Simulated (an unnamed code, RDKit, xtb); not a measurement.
# CH10O3Si3: which of the isomers drawn lies lowest?, part 2 of 2

Which of a sample of isomers of CH10O3Si3 is the most stable in the gas at 298.15 K, and what are its properties? The sample is small against all isomers, and the most stable one of this formula need not be in it.

xtb, the unnamed code and PySCF; isolated molecules. The steps go on from the part before.

## 9. Last filter: a higher level

Single points at CCSD(T)/def2-SVP + MP2/def2-TZVPP - MP2/def2-SVP on the refined geometries decide the order.

c676a, CCSD(T)/def2-SVP:

input.yaml

```yaml
crystal:
  periodic: [false, false, false]
  atoms:
    - symbol: C
      position_ang: [1.519324, -1.997241, -0.770001]
    - symbol: O
      position_ang: [1.921745, 0.826333, -0.528828]
    - symbol: O
      position_ang: [-0.637470, -0.057271, -0.992722]
    - symbol: O
      position_ang: [0.447161, -0.393637, 1.426905]
    - symbol: Si
      position_ang: [0.810677, -0.379901, -0.204722]
    - symbol: Si
      position_ang: [-1.145354, 1.107339, -2.089584]
    - symbol: Si
      position_ang: [-0.994276, -0.279923, 2.284965]
    - symbol: H
      position_ang: [1.855237, -1.926602, -1.823533]
    - symbol: H
      position_ang: [0.757436, -2.798228, -0.699195]
    - symbol: H
      position_ang: [2.388677, -2.281275, -0.145043]
    - symbol: H
      position_ang: [1.795206, 1.649609, -0.025964]
    - symbol: H
      position_ang: [-0.948792, 2.493056, -1.531624]
    - symbol: H
      position_ang: [-0.388933, 0.994871, -3.385316]
    - symbol: H
      position_ang: [-2.606665, 0.882628, -2.344043]
    - symbol: H
      position_ang: [-0.654084, -0.400549, 3.741558]
    - symbol: H
      position_ang: [-1.659546, 1.049177, 2.044639]
    - symbol: H
      position_ang: [-1.943192, -1.381492, 1.899394]
basis:
  gaussian: {orbitals: def2-SVP}
total_charge: 0
correlation: {method: ccsd_t, frozen_orbitals: {O: 1, H: 0, Si: 5, C: 1}}
```

Launch:

```sh
$ dft run input.yaml --threads 4 --pin off --max-ram 7830MiB --events-out events.jsonl --progress --plain --runs-dir runs
```

What it wrote (excerpt; [...] marks lines left out):

```text
Warning: RAYON_NUM_THREADS=4 ignored (pool sized by the plan → 4); use --threads N
Functional definition: HF
  name "HF"
[...]
1542 factors; integrals over basis functions are off by at most 1.2e-3 eV
[...]
mean field -30880.64549537 eV, -1134.8427903017 hartree, gradient 2.2e-6 eV, S^2 0.000000; 0 other end points of the search recorded, 0 dependent functions left out
19 core orbitals not correlated: weight in the atoms' cores, before any rotation towards them, 1.000 or more for the frozen orbitals, at most 0.000 for the correlated occupied ones
reference -30880.64549537 eV, -1134.8427903017 hartree; 22, 22 occupied and 119, 119 virtual orbitals, 1542 factors
second order -26.91739020 eV of doubles, -0.00000000 eV of singles
cycle   1  -27.94046873 eV  change    -1.0e0 eV  update   1.2e-1
[...]
cycle   9  -28.88986943 eV  change   -3.6e-6 eV  update   1.2e-5
perturbative correction -0.67636514 eV, -0.0248559605 hartree
Total energy: -30910.21172995 eV, -1135.9293293816 hartree
```

Run time: 47 s. Hardware: 4 threads of Arm Neoverse V1, shared host; peak memory 1.5 GiB.

## 10. c676a at MP2/def2-TZVPP

input.yaml

```yaml
crystal:
  periodic: [false, false, false]
  atoms:
    - {symbol: C, position_ang: [1.519324, -1.997241, -0.770001]}
    - {symbol: O, position_ang: [1.921745, 0.826333, -0.528828]}
    - {symbol: O, position_ang: [-0.637470, -0.057271, -0.992722]}
    - {symbol: O, position_ang: [0.447161, -0.393637, 1.426905]}
    - {symbol: Si, position_ang: [0.810677, -0.379901, -0.204722]}
    - {symbol: Si, position_ang: [-1.145354, 1.107339, -2.089584]}
    - {symbol: Si, position_ang: [-0.994276, -0.279923, 2.284965]}
    - {symbol: H, position_ang: [1.855237, -1.926602, -1.823533]}
    - {symbol: H, position_ang: [0.757436, -2.798228, -0.699195]}
    - {symbol: H, position_ang: [2.388677, -2.281275, -0.145043]}
    - {symbol: H, position_ang: [1.795206, 1.649609, -0.025964]}
    - {symbol: H, position_ang: [-0.948792, 2.493056, -1.531624]}
    - {symbol: H, position_ang: [-0.388933, 0.994871, -3.385316]}
    - {symbol: H, position_ang: [-2.606665, 0.882628, -2.344043]}
    - {symbol: H, position_ang: [-0.654084, -0.400549, 3.741558]}
    - {symbol: H, position_ang: [-1.659546, 1.049177, 2.044639]}
    - {symbol: H, position_ang: [-1.943192, -1.381492, 1.899394]}
basis:
  gaussian:
    orbitals: def2-TZVPP
correlation:
  method: mp2
  frozen_orbitals: {O: 1, H: 0, Si: 5, C: 1}
```

Launch:

```sh
$ dft run input.yaml --threads 4 --pin off --max-ram 7830MiB --events-out events.jsonl --progress --plain --runs-dir runs
```

What it wrote:

```text
Warning: RAYON_NUM_THREADS=4 ignored (pool sized by the plan → 4); use --threads N
[... 2 set-up lines as earlier in the session ...]
  exchange = exact_x
  correlation = 0
2272 factors; integrals over basis functions are off by at most 1.1e-3 eV
mean field evaluation 1: about -30890.9731 eV, gradient 6.0e1 eV
mean field evaluation 2: about -30891.3975 eV, gradient 6.1e1 eV
mean field evaluation 4: about -30898.5042 eV, gradient 5.0e0 eV
mean field evaluation 8: about -30898.6132 eV, gradient 3.3e-1 eV
mean field -30898.61358991 eV, -1135.5031055966 hartree, gradient 4.0e-6 eV, S^2 0.000000; 0 other end points of the search recorded, 0 dependent functions left out
19 core orbitals not correlated: weight in the atoms' cores, before any rotation towards them, 1.000 or more for the frozen orbitals, at most 0.000 for the correlated occupied ones
reference -30898.61358991 eV, -1135.5031055966 hartree; 22, 22 occupied and 349, 349 virtual orbitals, 2272 factors
second order -34.19705200 eV of doubles, -0.00000000 eV of singles
Total energy: -30932.81064191 eV, -1136.7598240781 hartree
```

Run time: 14 s. Hardware: 4 threads of Arm Neoverse V1, shared host; peak memory 1.5 GiB.

## 11. c899c at CCSD(T)/def2-SVP

input.yaml

```yaml
crystal:
  periodic: [false, false, false]
  atoms:
    - {symbol: C, position_ang: [-2.636058, -0.369545, 1.443167]}
    - {symbol: O, position_ang: [-0.321925, -1.613059, 0.197733]}
    - {symbol: O, position_ang: [-0.104825, -0.843506, 2.815662]}
    - {symbol: O, position_ang: [0.611017, 1.566266, 1.664569]}
    - {symbol: Si, position_ang: [-1.141781, -1.476241, 1.656196]}
    - {symbol: Si, position_ang: [0.480473, -0.695334, -0.939952]}
    - {symbol: Si, position_ang: [0.514386, 0.687316, 3.094440]}
    - {symbol: H, position_ang: [-3.324150, -0.767830, 0.670370]}
    - {symbol: H, position_ang: [-2.315410, 0.646683, 1.133573]}
    - {symbol: H, position_ang: [-3.198374, -0.278740, 2.394847]}
    - {symbol: H, position_ang: [-1.478089, -2.866956, 2.084551]}
    - {symbol: H, position_ang: [0.889337, -1.592715, -2.069200]}
    - {symbol: H, position_ang: [1.733562, -0.088491, -0.346935]}
    - {symbol: H, position_ang: [-0.380268, 0.423667, -1.458316]}
    - {symbol: H, position_ang: [1.861391, 0.498505, 3.726945]}
    - {symbol: H, position_ang: [-0.416834, 1.470841, 3.964044]}
    - {symbol: H, position_ang: [1.317051, 1.285906, 1.051971]}
basis:
  gaussian:
    orbitals: def2-SVP
correlation:
  method: ccsd_t
  frozen_orbitals: {O: 1, H: 0, Si: 5, C: 1}
```

Launch:

```sh
$ dft run input.yaml --threads 4 --pin off --max-ram 7830MiB --events-out events.jsonl --progress --plain --runs-dir runs
```

What it wrote (excerpt; [...] marks lines left out):

```text
Warning: RAYON_NUM_THREADS=4 ignored (pool sized by the plan → 4); use --threads N
[... 2 set-up lines as earlier in the session ...]
[...]
1541 factors; integrals over basis functions are off by at most 1.1e-3 eV
[...]
mean field -30880.46649133 eV, -1134.8362120244 hartree, gradient 2.1e-6 eV, S^2 0.000000; 0 other end points of the search recorded, 0 dependent functions left out
19 core orbitals not correlated: weight in the atoms' cores, before any rotation towards them, 1.000 or more for the frozen orbitals, at most 0.000 for the correlated occupied ones
reference -30880.46649133 eV, -1134.8362120244 hartree; 22, 22 occupied and 119, 119 virtual orbitals, 1541 factors
second order -27.00285086 eV of doubles, -0.00000000 eV of singles
cycle   1  -27.99902910 eV  change    -1.0e0 eV  update   1.3e-1
[...]
cycle   9  -28.95548020 eV  change   -9.5e-6 eV  update   1.5e-5
perturbative correction -0.68811033 eV, -0.0252875881 hartree
Total energy: -30910.11008186 eV, -1135.9255938832 hartree
```

Run time: 47 s. Hardware: 4 threads of Arm Neoverse V1, shared host; peak memory 1.5 GiB.

## 12. The ranking

Energies in kcal/mol from c676a; G adds the thermal terms to the CCSD(T)/def2-SVP + MP2/def2-TZVPP - MP2/def2-SVP energy. The columns left of the relaxed level are at the tight-binding geometries.

| label | SMILES | spin | GFN2-xTB | HF/STO-3G | r2SCAN-D4/def2-SVP | PBE-D3(BJ)/def2-SVP | HF/def2-SVP | MP2/def2-SVP | CCSD(T)/def2-SVP + MP2/def2-TZVPP - MP2/def2-SVP | G | share at equilibrium | T1 |
| --- | --- | --- | --- | --- | --- | --- | --- | --- | --- | --- | --- | --- |
| c676a | C[Si](O)(O[SiH3])O[SiH3] | singlet | 0.0 | 0.0 | 0.0 | 0.0 | 0.0 | 0.0 | 0.0 | 0.0 | 98.7 % | 0.012 |
| c899c | C[Si@@H](O[SiH3])O[SiH2]O | singlet | -4.6 | 8.2 | 2.5 | 1.0 | 4.1 | 2.2 | 1.9 | 2.6 | 1.3 % | 0.012 |
| c173c | CO[SiH](O[SiH3])O[SiH3] | singlet | -3.7 | 13.4 | 23.7 | 22.5 | 19.7 | 23.5 | 25.0 | 24.9 | < 0.1 % | 0.012 |

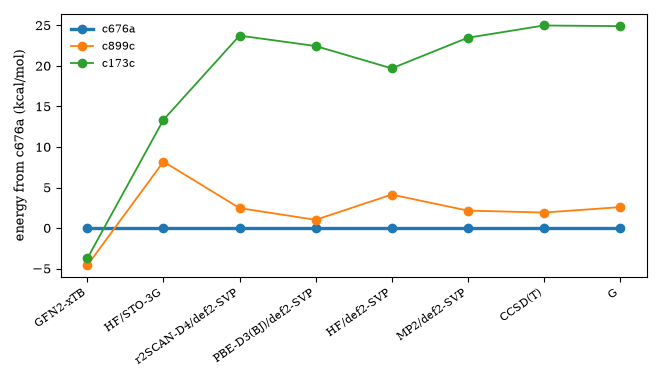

The finalists at each level, measured from c676a.

Lowest found: c676a, `C[Si](O)(O[SiH3])O[SiH3]`, a singlet. Bond lengths: C1–Si5 1.854 Å, O2–Si5 1.672 Å, O3–Si5 1.680 Å, O4–Si5 1.672 Å, O3–Si6 1.679 Å, O4–Si7 1.681 Å, C1–H8 1.108 Å, C1–H9 1.108 Å, C1–H10 1.108 Å, O2–H11 0.973 Å, Si6–H12 1.507 Å, Si6–H13 1.505 Å, Si6–H14 1.500 Å, Si7–H15 1.501 Å, Si7–H16 1.506 Å, Si7–H17 1.504 Å. Some angles: C1–Si5–O2 108.4°, C1–Si5–O3 110.7°, C1–Si5–O4 111.9°, O2–Si5–O3 110.1°, O2–Si5–O4 109.9°, O3–Si5–O4 105.8°, Si5–O3–Si6 134.5°, Si5–O4–Si7 133.2°, Si5–C1–H8 110.5°, Si5–C1–H9 110.4°.

```xyz
17

C     1.5193   -1.9972   -0.7700
O     1.9217    0.8263   -0.5288
O    -0.6375   -0.0573   -0.9927
O     0.4472   -0.3936    1.4269
Si    0.8107   -0.3799   -0.2047
Si   -1.1454    1.1073   -2.0896
Si   -0.9943   -0.2799    2.2850
H     1.8552   -1.9266   -1.8235
H     0.7574   -2.7982   -0.6992
H     2.3887   -2.2813   -0.1450
H     1.7952    1.6496   -0.0260
H    -0.9488    2.4931   -1.5316
H    -0.3889    0.9949   -3.3853
H    -2.6067    0.8826   -2.3440
H    -0.6541   -0.4005    3.7416
H    -1.6595    1.0492    2.0446
H    -1.9432   -1.3815    1.8994
```

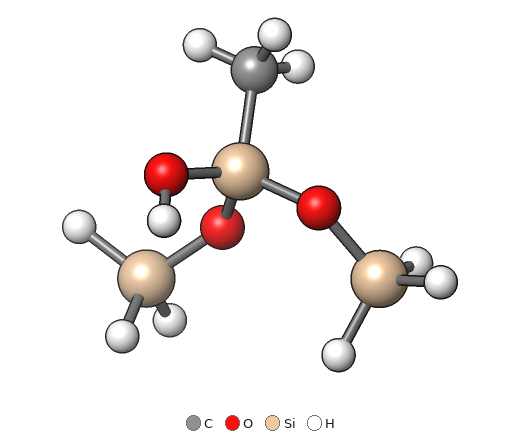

The lowest structure found, seen from a chosen angle (carbon grey, oxygen red, silicon light orange, hydrogen white).

## 13. Outcome

What follows sums up all 2 parts.

| quantity | value |
| --- | --- |
| lowest structure found | C[Si](O)(O[SiH3])O[SiH3], singlet |
| next finalist | C[Si@@H](O[SiH3])O[SiH2]O, singlet, 2.6 kcal/mol higher in G |
| share at equilibrium, among the finalists | 98.7 % |
| funnel | 52 starts, 51 minima at GFN2-xTB, 10 screening runs, 3 relaxed, 3 ranked |

`C[Si](O)(O[SiH3])O[SiH3]` comes out lowest. The margin, 2.6 kcal/mol, is modest. HF/STO-3G, r2SCAN-D4/def2-SVP, PBE-D3(BJ)/def2-SVP, HF/def2-SVP and MP2/def2-SVP already put its bonding pattern lowest among the structures in one piece; GFN2-xTB favours the singlet CO[SiH2]O[SiH2]O[SiH3] (c155a, not a finalist). 8 minima inside the window were never screened. Lowest found is not proven lowest: the search is finite, and each finalist counts with one conformer. Only 13 drawn patterns were tried, so whole families of isomers are missing, and the result ranks this sample alone.
